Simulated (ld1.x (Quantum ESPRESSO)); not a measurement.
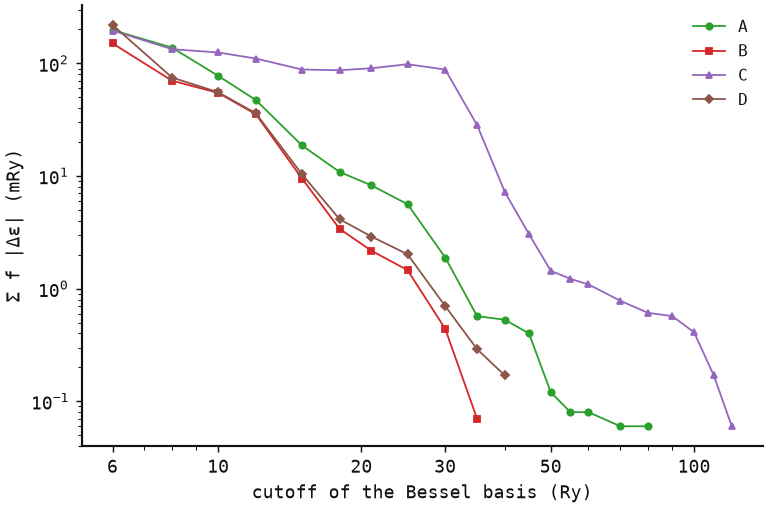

The occupation-weighted error of the valence levels in a spherical-Bessel basis for 4 variants of one potential.

Base settings:

Ld1.x (Quantum ESPRESSO) 7.5 input:

```
 &input
   title='Ac', zed=89., rel=2, dft='PBE', iswitch=3,
   config='[Rn] 5f-2 6d2 7s1 7p0', rel_dist='average'
 /
 &inputp
   pseudotype=2, tm=.true., lloc=-1, rcloc=3.55,
   nlcc=.true., new_core_ps=.true., rcore=2.00
 /
4
7S  1  0   1.00   0.00  2.75  2.75  0.0
6P  2  1   6.00   0.00  2.65  2.65  0.0
6D  3  2   2.00   0.00  4.15  4.15  0.0
5F  4  3  -2.00   0.10  3.30  3.30  0.0
 &test
   configts(1)='6p6 6d2 7s1 7p0'
 /
```

The variants differ in the radius of the s channel: 2.36 bohr, 2.60 bohr, 2.84 bohr, 3.30 bohr. Which curve belongs to which value?

A: 2.60 bohr; B: 3.30 bohr; C: 2.36 bohr; D: 2.84 bohr.

What did the other tests of these runs give?

A: loose cutoff 21 Ry; bound ghosts s; largest test error -100 meV. B: loose cutoff 15 Ry; bound ghosts s; 1 of 7 tests not solved. C: loose cutoff 40 Ry; bound ghosts s; 2 of 7 tests not solved. D: loose cutoff 18 Ry; bound ghosts s; largest test error -89 meV. The loose cutoff is the first of the cutoffs, on a coarse ladder, from which the occupation-weighted sum of valence levels, in a spherical-Bessel basis at the reference potential, stays within 10 and 1 mRy of its value at 400 Ry.

Timing: 5 timed runs behind this took 2.3 to 3.1 s of wall time each (median 2.4 s), on one thread (processor not recorded).
